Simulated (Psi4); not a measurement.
**HF/3-21G run of C4H2N2 (SMILES N#C/C=C/C#N)**

What is the energy change on altering one bond length of C4H2N2 at HF/3-21G? 

Program for the calculation: Psi4 1.11.

## (1) The molecule

C4H2N2: 8 atoms, total charge 0, spin state singlet. As SMILES, `N#C/C=C/C#N`. The coordinates come from a PBE0-D4/def2-TZVP relaxation.

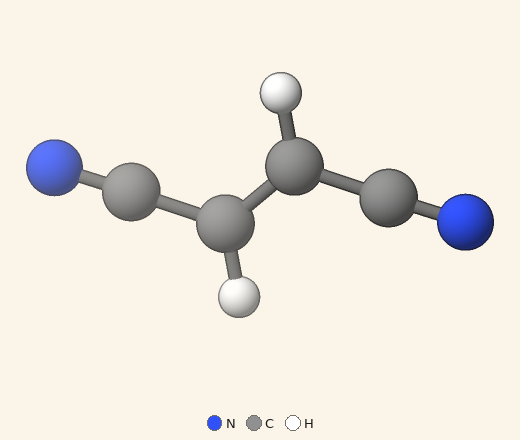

Viewed from a chosen angle; nitrogen blue, carbon grey, hydrogen white.

## (2) A single-point energy at HF/3-21G

job.dat

```
memory 2200 mb

molecule {
  0 1
  N      1.244320    -2.464580     1.128590
  C      0.953880    -1.434180     0.703710
  C      0.623540    -0.156980     0.183070
  C     -0.623580     0.156950    -0.183090
  C     -0.953900     1.434180    -0.703690
  N     -1.244220     2.464600    -1.128590
  H      1.432450     0.559890     0.094000
  H     -1.432500    -0.559890    -0.093990
  units angstrom
  symmetry c1
  no_reorient
  no_com
}

set basis 3-21G
set reference rhf
set puream true
set e_convergence 1e-09
set d_convergence 1e-08
set scf_type pk

result, w = energy("hf", return_wfn=True)
```

The run is started by

```console
$ psi4 job.dat job.out -n 1
```

job.out:

```text
[...]
  Running in c1 symmetry.
[...]
  Nuclear repulsion =  163.069810007038711
[...]
  Multiplicity = 1
[...]
  Nalpha       = 20
  Nbeta        = 20
[...]
    Number of basis functions: 58
[...]
   @RHF iter   1:  -259.89981375513793   -1.29696e+00   8.33742e-03 ADIIS/DIIS
[...]
   @RHF iter  12:  -260.03165117539817   -1.34150e-11   9.90607e-09 DIIS
[...]
    Orbital Energies [Eh]
    ---------------------
    Doubly Occupied:
       1A    -15.541868     2A    -15.541808     3A    -11.280956
       4A    -11.280910     5A    -11.254741     6A    -11.254226
       7A     -1.279001     8A     -1.275872     9A     -1.154078
      10A     -0.962618    11A     -0.779104    12A     -0.755557
      13A     -0.644602    14A     -0.582261    15A     -0.573553
      16A     -0.573404    17A     -0.523355    18A     -0.504411
      19A     -0.495232    20A     -0.407950
[...]
  @RHF Final Energy:  -260.03165117539817
   => Energetics <=
    Nuclear Repulsion Energy =            163.0698100070387113
    One-Electron Energy =                -672.8719103416697180
    Two-Electron Energy =                 249.7704491592328395
    Total Energy =                       -260.0316511753981672
[...]
 Multipole Moments:
 ------------------------------------------------------------------------------------
     Multipole            Electronic (a.u.)      Nuclear  (a.u.)        Total (a.u.)
 ------------------------------------------------------------------------------------
 L = 1.  Multiply by 2.5417464519 to convert [e a0] to [Debye]
 Dipole X            :         -0.0006176            0.0005480           -0.0000696
 Dipole Y            :          0.0000584           -0.0000756           -0.0000172
 Dipole Z            :         -0.0000059            0.0000189            0.0000130
 Magnitude           :                                                    0.0000728
[...]
```

Wall time 2.4 s (1 thread of Intel Xeon Platinum 8259CL at 2.50GHz (Skylake/Cascade Lake), shared host); peak memory 0.2 GiB.

## (3) The distorted shape at the same level

job.json

```json
{
 "schema_name": "qcschema_input",
 "schema_version": 1,
 "molecule": {
  "schema_name": "qcschema_molecule",
  "schema_version": 2,
  "symbols": ["N", "C", "C", "C", "C", "N", "H", "H"],
  "geometry": [2.43369702, -4.94938925, 2.25313747, 1.88484496, -3.00221545, 1.45023063, 1.26059283, -0.58865725, 0.46636362, -1.09612241, 0.00458448, -0.2255785, -1.72033674, 2.41819937, -1.20936992, -2.35123504, 4.65741901, -2.13272601, 2.78921119, 0.76603072, 0.29804571, -2.62475967, -1.3500468, -0.0572039],
  "molecular_charge": 0,
  "molecular_multiplicity": 1,
  "fix_symmetry": "c1",
  "fix_com": true,
  "fix_orientation": true
 },
 "driver": "energy",
 "model": {
  "method": "hf",
  "basis": "3-21G"
 },
 "keywords": {
  "puream": true,
  "e_convergence": 1e-09,
  "d_convergence": 1e-08,
  "scf_type": "pk"
 }
}
```

The run is started by

```console
$ psi4 --qcschema job.json -n 1 --memory 2200MB
```

stdout:

```text
[...]
  Running in c1 symmetry.
[...]
  Nuclear repulsion =  159.347393205736580
[...]
  Multiplicity = 1
[...]
  Nalpha       = 20
  Nbeta        = 20
[...]
    Number of basis functions: 58
[...]
   @RHF iter   1:  -259.82575273368644   -1.55423e+00   8.56143e-03 DIIS/ADIIS
[...]
   @RHF iter  17:  -259.96879341815765   -6.25278e-13   2.51782e-09 DIIS
[...]
    Orbital Energies [Eh]
    ---------------------
    Doubly Occupied:
       1A    -15.584933     2A    -15.545142     3A    -11.296922
       4A    -11.285883     5A    -11.284225     6A    -11.257293
       7A     -1.280408     8A     -1.198608     9A     -1.147115
      10A     -0.969018    11A     -0.783812    12A     -0.763716
      13A     -0.649317    14A     -0.584004    15A     -0.570447
      16A     -0.567982    17A     -0.502784    18A     -0.500010
      19A     -0.452185    20A     -0.393865
[...]
  @RHF Final Energy:  -259.96879341815765
   => Energetics <=
    Nuclear Repulsion Energy =            159.3473932057365801
    One-Electron Energy =                -665.3970330990694038
    Two-Electron Energy =                 246.0808464751751785
    Total Energy =                       -259.9687934181576452
[...]
 Multipole Moments:
 ------------------------------------------------------------------------------------
     Multipole            Electronic (a.u.)      Nuclear  (a.u.)        Total (a.u.)
 ------------------------------------------------------------------------------------
 L = 1.  Multiply by 2.5417464519 to convert [e a0] to [Debye]
 Dipole X            :         -2.6664737            2.7155572            0.0490835
 Dipole Y            :          9.5549877           -9.6363409           -0.0813532
 Dipole Z            :         -3.9346882            3.9735970            0.0389088
 Magnitude           :                                                    0.1026715
[...]
```

The result, in JSON:

```text
{
 "driver": "energy",
 "model": {
  "method": "hf",
  "basis": "3-21G"
 },
 "success": true,
 "return_result": -259.96879341815765,
 "properties": {
  "calcinfo_nbasis": 58,
  "calcinfo_nmo": 58,
  "calcinfo_nalpha": 20,
  "calcinfo_nbeta": 20,
  "calcinfo_natom": 8,
  "nuclear_repulsion_energy": 159.34739320573658,
  "return_energy": -259.96879341815765,
  "scf_one_electron_energy": -665.3970330990694,
  "scf_two_electron_energy": 246.08084647517518,
  "scf_dipole_moment": [0.04908354652256408, -0.08135317236345863, 0.03890880008057929],
  "scf_total_energy": -259.96879341815765,
  "scf_iterations": 17
 }
}
```

Wall time 2.8 s (1 thread of Intel Xeon Platinum 8259CL at 2.50GHz (Skylake/Cascade Lake), shared host); peak memory 0.2 GiB.

## (4) What came out

Level: HF/3-21G.

| quantity | value |
| --- | --- |
| first shape: total energy | -260.03165 Eh |
| first shape: dipole moment | 0.00 D |
| first shape: HOMO energy | -11.10 eV |
| first shape: LUMO energy | 0.95 eV |
| first shape: HOMO–LUMO gap | 12.05 eV |
| distorted shape: total energy | -259.96879 Eh |
| distorted shape: dipole moment | 0.26 D |
| distorted shape: HOMO energy | -10.72 eV |
| distorted shape: LUMO energy | 0.47 eV |
| distorted shape: HOMO–LUMO gap | 11.19 eV |
| energy change with the C5–N6 bond stretched from 1.152 to 1.325 Å | 1.710 eV |

With the C5–N6 bond stretched from 1.152 to 1.325 Å the energy rises by 1.71 eV (165 kJ/mol). The first shape isn't relaxed at this level, so the change isn't measured from a minimum.
